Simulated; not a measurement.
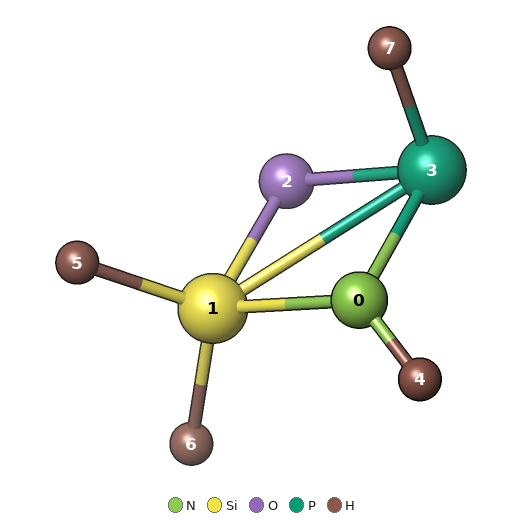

Starting geometry of the run. Atoms are numbered from 0, in the order of the input.

Input:

```yaml
crystal:
  periodic: [false, false, false]
  atoms:
    - {symbol: N, position_ang: [-0.820494, 0.168458, -0.594864]}
    - {symbol: Si, position_ang: [0.632373, 0.675657, 0.202593]}
    - {symbol: O, position_ang: [0.973932, -0.940116, 0.455077]}
    - {symbol: P, position_ang: [-0.404894, -1.491831, -0.324416]}
    - {symbol: H, position_ang: [-1.181145, 0.457701, -1.488379]}
    - {symbol: H, position_ang: [0.457821, 1.411991, 1.479215]}
    - {symbol: H, position_ang: [1.617783, 1.394497, -0.644097]}
    - {symbol: H, position_ang: [-1.183276, -1.733359, 0.859171]}
basis:
  gaussian: {orbitals: "6-31G*"}
hamiltonian: {xc: {name: revPBE}}
md: {timestep: 2 fs, n_steps: 30, ensemble: nve, temperature: 500, initial_velocities: maxwell_boltzmann, seed: 951}
```

It was started with:

```sh
dft run in.yaml --threads 2 --pin off --events-out ev --progress --plain --max-ram 4352MiB
```

What the program printed (its end):

```
mean field -20763.47601468 eV, -763.0436695500 hartree, gradient 1.6e-5 eV, S^2 0.000000; 1 other end points of the search recorded, 0 dependent functions left out
the calculation of the forces begins
reference -20763.47605776 eV, -763.0436711330 hartree; 24, 24 occupied and 52, 52 virtual orbitals, 907 factors
md step    30: t =    60.00 fs  T =   299.9 K  F+E_penalty+E_count = -20763.47601468 eV  E_kin = 0.232604 eV  conserved = -20763.24341069 eV  (27 SCF iters)
Total energy: -20763.47605776 eV, -763.0436711330 hartree
Atom 0 at    -0.820333     0.212500    -0.685837 Å, force     0.567925    -0.967087     1.990447 eV/Å
Atom 1 at     0.600992     0.697623     0.230533 Å, force     0.017163    -1.466768    -1.146940 eV/Å
Atom 2 at     1.043138    -1.017882     0.402242 Å, force     0.362762     1.647666     0.424033 eV/Å
Atom 3 at    -0.404034    -1.490741    -0.280902 Å, force    -1.255839    -0.552458    -0.978918 eV/Å
Atom 4 at    -1.179802     0.400186    -1.587384 Å, force    -0.192243     0.481703    -1.345369 eV/Å
Atom 5 at     0.304357     1.280857     1.539117 Å, force     0.060791     0.423290     0.570144 eV/Å
Atom 6 at     1.553205     1.377415    -0.664249 Å, force     0.518655     0.572833     0.148760 eV/Å
Atom 7 at    -1.219354    -1.550858     0.905622 Å, force    -0.079214    -0.139178     0.337843 eV/Å
Dipole moment:    -0.102560     0.418006    -0.114408 e Å
```

The calculation finished and met its thresholds.

Run time: the run behind this (8 atoms in its input) took 40 s of wall time on 2 threads of Arm Neoverse V1. The host was shared, and the program was a development build.
